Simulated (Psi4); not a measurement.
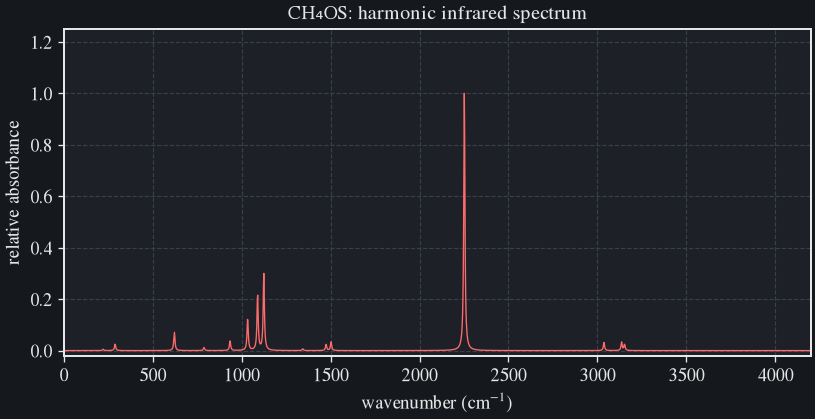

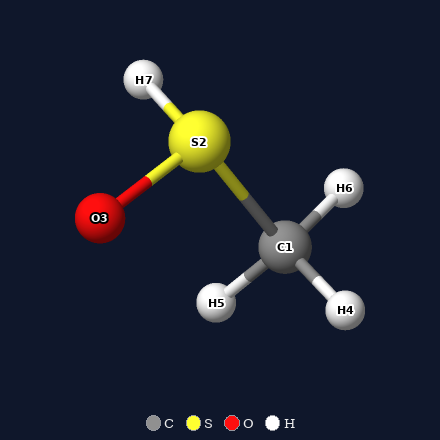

Infrared spectrum of CH₄OS, SMILES C[SH]=O. Unscaled harmonic wavenumbers and double-harmonic intensities, TPSS/6-31G(d) (dispersion D3(BJ)) with Psi4, at a geometry relaxed at this level, isolated molecule. Lorentzian lines of 8 cm⁻¹ full width. Close modes add up in the curve.

Which is the highest mode?

3152.5 cm⁻¹ (5.6 km/mol).

List the modes.

| cm⁻¹ | km/mol |
| --- | --- |
| 221.9 | 1.2 |
| 289.2 | 6.0 |
| 622.1 | 17.0 |
| 788.4 | 2.9 |
| 935.3 | 8.9 |
| 1034.1 | 29.0 |
| 1090.0 | 50.6 |
| 1124.8 | 69.6 |
| 1343.8 | 1.6 |
| 1474.9 | 5.6 |
| 1502.9 | 7.9 |
| 2252.0 | 234.3 |
| 3036.8 | 7.4 |
| 3136.0 | 7.6 |
| 3152.5 | 5.6 |

Caveats: double-zeta basis.

Cost: the Psi4 run behind this (7 atoms in its input) took 4.3 min of wall time on one thread of Intel Xeon 6975P-C (Granite Rapids). The host was shared, so the time is rough.
